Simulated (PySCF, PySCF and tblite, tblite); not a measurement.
# C₅H₈: conformers and averaged spectra

Which conformers does C₅H₈ (`C#CCCC`) populate, and what do their averaged NMR parameters look like?

Programs: PySCF 2.14.0 with density-fitted response routines of our own, and tblite 0.8.0. All values are computed, except where a source is named. Atoms count from 0 throughout.

## Step 1: The starting structure

13 atoms, charge 0, multiplicity 1; geometry from: MMFF94s geometry.

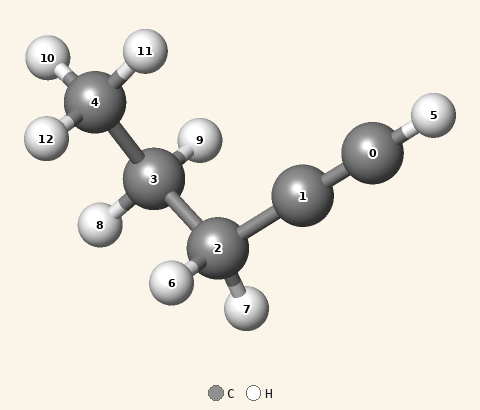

The starting geometry (carbon grey, hydrogen white), atoms numbered.

## Step 2: GFN2-xTB relaxation, conformer 1

What the job is given:

```
{"job": {"xc": "GFN2-xTB", "basis": "xTB", "kind": "relax"}, "charge": 0, "multiplicity": 1}
C      2.551300    -0.197200    -0.642300
C      1.386400    -0.528500    -0.610400
C     -0.008000    -0.957000    -0.549300
C     -0.965200     0.226600    -0.307300
C     -0.845900     0.785700     1.116500
H      3.559300     0.106000    -0.680000
H     -0.152800    -1.717300     0.214700
H     -0.274400    -1.412700    -1.506300
H     -1.990200    -0.128500    -0.444400
H     -0.791000     1.017200    -1.024100
H     -1.583000     1.583300     1.254400
H      0.144500     1.207900     1.289600
H     -1.035400     0.015200     1.871200
```

Started as:

```bash
$ OMP_NUM_THREADS=1 python ens_run.py task.json out
```

The driver reads the study from task.json and runs its stages one after another.

The program printed:

```text
step      E/eV     max force
  0    -400.26472    1.491
  1    -400.23992    3.583
  2    -400.28830    0.286
  3    -400.29183    0.197
  4    -400.29664    0.132
  5    -400.29833    0.095
  6    -400.29914    0.071
  7    -400.29957    0.053
  8    -400.29995    0.049
  9    -400.30026    0.045
 10    -400.30057    0.049
 11    -400.30095    0.054
 12    -400.30138    0.055
 13    -400.30177    0.053
 14    -400.30204    0.041
 15    -400.30225    0.038
 16    -400.30225    0.038
 17    -400.30236    0.032
 18    -400.30256    0.131
 19    -400.30257    0.175
 20    -400.30275    0.041
 21    -400.30287    0.033
 22    -400.30308    0.084
 23    -400.30322    0.075
 24    -400.30334    0.038
 25    -400.30345    0.047
 26    -400.30361    0.090
 27    -400.30382    0.109
 28    -400.30405    0.085
 29    -400.30429    0.041
 30    -400.30456    0.071
 31    -400.30491    0.119
 32    -400.30530    0.126
 33    -400.30560    0.075
 34    -400.30578    0.030
 35    -400.30589    0.035
 36    -400.30598    0.046
 37    -400.30605    0.031
 38    -400.30610    0.015
 39    -400.30613    0.023
 40    -400.30617    0.034
 41    -400.30621    0.031
 42    -400.30624    0.015
 43    -400.30627    0.013
 44    -400.30629    0.024
 45    -400.30631    0.024
 46    -400.30633    0.014
 47    -400.30634    0.010
 48    -400.30636    0.016
 49    -400.30637    0.024
 50    -400.30639    0.023
 51    -400.30640    0.013
 52    -400.30641    0.009
 53    -400.30642    0.010
 54    -400.30643    0.016
 55    -400.30644    0.016
 56    -400.30645    0.009
 57    -400.30646    0.007
 58    -400.30647    0.010
 59    -400.30648    0.016
 60    -400.30649    0.017
 61    -400.30650    0.009
 62    -400.30651    0.005
 63    -400.30651    0.005
 64    -400.30651    0.007
 65    -400.30652    0.006
 66    -400.30652    0.004
 67    -400.30652    0.004
```

Gain 0.042 eV; displacement 0.08 Å root mean square.

GFN2-xTB relaxation, conformer 2:

What the job is given:

```
{"job": {"xc": "GFN2-xTB", "basis": "xTB", "kind": "relax"}, "charge": 0, "multiplicity": 1}
C      3.014500    -0.152100    -0.028600
C      1.832900    -0.390000     0.094200
C      0.417600    -0.702500     0.269100
C     -0.437400     0.579000     0.186400
C     -1.918100     0.265200     0.368600
H      4.037500     0.067800    -0.147300
H      0.248800    -1.195900     1.224300
H      0.099500    -1.394500    -0.512500
H     -0.273400     1.072200    -0.765500
H     -0.128000     1.274200     0.980600
H     -2.273000    -0.407400    -0.428700
H     -2.506000     1.187100     0.308900
H     -2.119300    -0.202700     1.339500
```

The program printed:

```text
step      E/eV     max force
  0    -400.27410    1.505
  1    -400.24780    3.628
  2    -400.29735    0.227
  3    -400.30023    0.174
  4    -400.30378    0.133
  5    -400.30498    0.089
  6    -400.30559    0.056
  7    -400.30587    0.036
  8    -400.30587    0.036
  9    -400.30596    0.030
 10    -400.30604    0.131
 11    -400.30610    0.100
 12    -400.30616    0.034
 13    -400.30622    0.026
 14    -400.30631    0.050
 15    -400.30637    0.049
 16    -400.30642    0.027
 17    -400.30645    0.023
 18    -400.30648    0.031
 19    -400.30650    0.027
 20    -400.30652    0.013
 21    -400.30654    0.010
 22    -400.30655    0.018
 23    -400.30656    0.016
 24    -400.30656    0.005
 25    -400.30656    0.004
```

The energy fell by 0.032 eV, and the atoms moved 0.02 Å (root mean square).

## Step 3: Shieldings, conformer 1: PBE0/pcSseg-1 in chloroform

What the job is given:

```
{"job": {"xc": "PBE0", "basis": "pcSseg-1", "solvent": "chloroform", "kind": "nmr", "pop": true}, "charge": 0, "multiplicity": 1}
C      2.485064    -0.148248    -0.588729
C      1.351061    -0.529807    -0.578688
C     -0.031601    -0.962752    -0.569167
C     -0.987472     0.206315    -0.303613
C     -0.800382     0.782454     1.094015
H      3.482906     0.174775    -0.598762
H     -0.158557    -1.726183     0.204418
H     -0.262216    -1.416184    -1.538013
H     -2.015384    -0.145105    -0.421868
H     -0.810775     0.987494    -1.046336
H     -1.463124     1.630791     1.249101
H      0.226532     1.115073     1.229016
H     -1.020440     0.031862     1.850898
```

The program printed:

```text
coarse grid: 10392 points
cycle   1  E = -194.9378574782  dE =  4.465e-01  |g| = 3.952e-01  |ddm| = 3.194e+00
cycle   2  E = -194.9440568221  dE = -6.199e-03  |g| = 3.697e-01  |ddm| = 7.686e-01
cycle   3  E = -194.9797225160  dE = -3.567e-02  |g| = 3.516e-02  |ddm| = 3.400e-01
cycle   4  E = -194.9799581179  dE = -2.356e-04  |g| = 1.538e-02  |ddm| = 3.832e-02
cycle   5  E = -194.9800078151  dE = -4.970e-05  |g| = 6.683e-03  |ddm| = 1.501e-02
cycle   6  E = -194.9800170255  dE = -9.210e-06  |g| = 2.479e-03  |ddm| = 5.838e-03
final grid: 99016 points
cycle   7  E = -195.0118732332  dE = -2.510e-05  |g| = 9.430e-03  |ddm| = 4.012e-02
cycle   8  E = -195.0118423033  dE =  3.093e-05  |g| = 1.458e-02  |ddm| = 1.778e-02
cycle   9  E = -195.0118947805  dE = -5.248e-05  |g| = 2.717e-03  |ddm| = 1.091e-02
cycle  10  E = -195.0118965594  dE = -1.779e-06  |g| = 1.957e-04  |ddm| = 1.821e-03
cycle  11  E = -195.0118965677  dE = -8.297e-09  |g| = 7.339e-05  |ddm| = 2.303e-04
cycle  12  E = -195.0118965690  dE = -1.346e-09  |g| = 1.506e-05  |ddm| = 8.043e-05
cycle  13  E = -195.0118965691  dE = -5.264e-11  |g| = 3.228e-06  |ddm| = 1.564e-05
converged SCF energy = -195.0118965691

GIAO shielding tensors (ppm)
atom      isotropic    diamagn.    paramagn.     s11        s22        s33       span
  0 C      111.794     256.519    -144.725     36.855     42.214    256.315    219.460
  1 C       95.621     264.844    -169.223     -8.167      0.855    294.173    302.340
  2 C      164.944     247.373     -82.430    153.658    165.247    175.926     22.268
  3 C      161.111     247.116     -86.006    154.749    157.695    170.888     16.139
  4 C      172.215     247.928     -75.713    158.708    170.816    187.122     28.414
  5 H       30.085      33.993      -3.908     24.634     24.889     40.731     16.097
  6 H       29.562      28.768       0.795     25.159     28.172     35.356     10.197
  7 H       29.030      27.448       1.582     23.442     27.890     35.757     12.314
  8 H       30.079      30.069       0.010     25.047     28.494     36.697     11.650
  9 H       30.214      30.619      -0.405     25.974     28.794     35.876      9.902
 10 H       30.532      28.999       1.533     25.998     27.706     37.890     11.892
 11 H       30.128      30.710      -0.582     25.280     30.334     34.770      9.490
 12 H       30.949      29.992       0.956     27.101     28.443     37.302     10.201
```

It took 12 s on 1 thread of Arm Neoverse V2, shared host; peak memory 0.63 GiB.

Key values: HOMO -7.79 eV, LUMO 1.16 eV; dipole 0.99 D.

The fields below are evaluated on a grid from the run's orbitals.

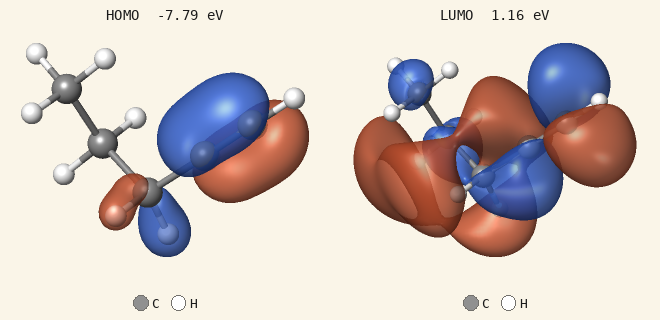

Frontier orbitals at PBE0/pcSseg-1; each surface holds 70 % of the orbital's density, blue and red mark the sign.

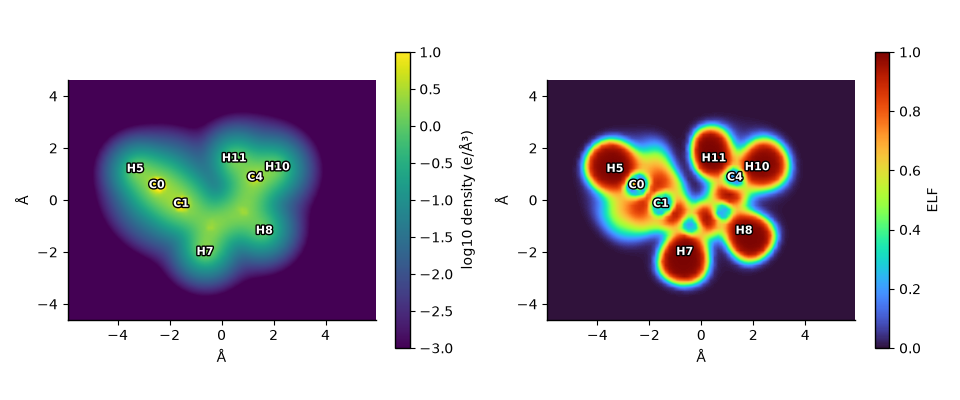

Density (left) and ELF (right) in a plane through or near 8 of the atoms.

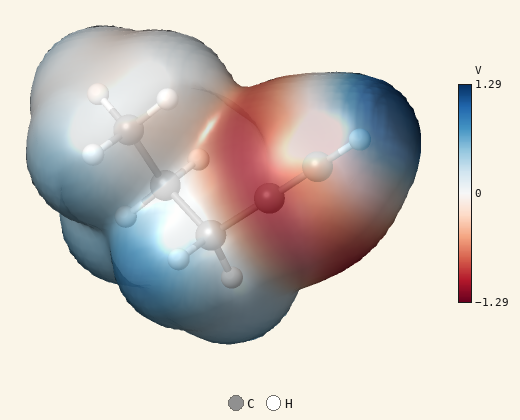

The potential that a unit positive charge feels on the 0.002 e/bohr³ surface, from -0.99 V near C0 to 1.29 V near H5.

## Step 4: Shieldings, conformer 2: PBE0/pcSseg-1 in chloroform

What the job is given:

```
{"job": {"xc": "PBE0", "basis": "pcSseg-1", "solvent": "chloroform", "kind": "nmr", "pop": false}, "charge": 0, "multiplicity": 1}
C      2.983762    -0.146668    -0.028470
C      1.823563    -0.406498     0.105541
C      0.413244    -0.694818     0.265250
C     -0.434040     0.580108     0.194601
C     -1.915400     0.267774     0.362999
H      4.003667     0.068345    -0.144738
H      0.259170    -1.186631     1.230738
H      0.102124    -1.387928    -0.522477
H     -0.266810     1.069511    -0.767560
H     -0.110722     1.269824     0.977452
H     -2.255771    -0.407019    -0.420153
H     -2.506505     1.179096     0.309878
H     -2.100670    -0.204610     1.325887
```

The program printed:

```text
coarse grid: 10392 points
cycle   1  E = -194.9384323057  dE =  4.451e-01  |g| = 3.926e-01  |ddm| = 3.270e+00
cycle   2  E = -194.9460142350  dE = -7.582e-03  |g| = 3.605e-01  |ddm| = 8.029e-01
cycle   3  E = -194.9797281590  dE = -3.371e-02  |g| = 3.896e-02  |ddm| = 3.317e-01
cycle   4  E = -194.9799313258  dE = -2.032e-04  |g| = 2.599e-02  |ddm| = 4.531e-02
cycle   5  E = -194.9800792960  dE = -1.480e-04  |g| = 8.929e-03  |ddm| = 2.053e-02
cycle   6  E = -194.9800981622  dE = -1.887e-05  |g| = 1.692e-03  |ddm| = 7.540e-03
cycle   7  E = -194.9800989069  dE = -7.447e-07  |g| = 1.595e-04  |ddm| = 1.455e-03
final grid: 99016 points
cycle   8  E = -195.0122418651  dE = -2.835e-05  |g| = 6.508e-03  |ddm| = 3.472e-02
cycle   9  E = -195.0122400939  dE =  1.771e-06  |g| = 7.066e-03  |ddm| = 1.119e-02
cycle  10  E = -195.0122527945  dE = -1.270e-05  |g| = 9.964e-04  |ddm| = 5.716e-03
cycle  11  E = -195.0122530226  dE = -2.281e-07  |g| = 2.945e-04  |ddm| = 8.644e-04
cycle  12  E = -195.0122530420  dE = -1.945e-08  |g| = 8.656e-05  |ddm| = 2.456e-04
cycle  13  E = -195.0122530439  dE = -1.877e-09  |g| = 9.399e-06  |ddm| = 7.816e-05
cycle  14  E = -195.0122530439  dE = -1.995e-11  |g| = 2.941e-06  |ddm| = 8.829e-06
converged SCF energy = -195.0122530439

GIAO shielding tensors (ppm)
atom      isotropic    diamagn.    paramagn.     s11        s22        s33       span
  0 C      113.229     256.703    -143.474     41.292     43.271    255.124    213.832
  1 C       95.428     259.943    -164.515     -9.258     -1.172    296.714    305.972
  2 C      164.303     249.880     -85.577    147.937    162.580    182.392     34.455
  3 C      158.546     247.674     -89.128    144.560    158.408    172.669     28.109
  4 C      170.441     246.371     -75.929    159.295    163.765    188.264     28.969
  5 H       30.113      33.976      -3.862     24.842     24.855     40.644     15.802
  6 H       29.459      28.568       0.891     24.314     29.564     34.499     10.185
  7 H       29.460      29.233       0.227     24.315     29.566     34.498     10.184
  8 H       30.044      31.248      -1.204     25.459     29.885     34.788      9.329
  9 H       30.044      30.905      -0.861     25.462     29.883     34.787      9.325
 10 H       30.785      29.340       1.445     26.623     28.990     36.742     10.118
 11 H       30.441      28.182       2.260     25.904     27.663     37.757     11.853
 12 H       30.783      28.990       1.793     26.624     28.982     36.743     10.119
```

It took 7.6 s on 1 thread of Arm Neoverse V2, shared host; peak memory 0.65 GiB.

In short: HOMO -7.79 eV, LUMO 1.27 eV; dipole 1.07 D.

(Continued in part 2 of 2.)
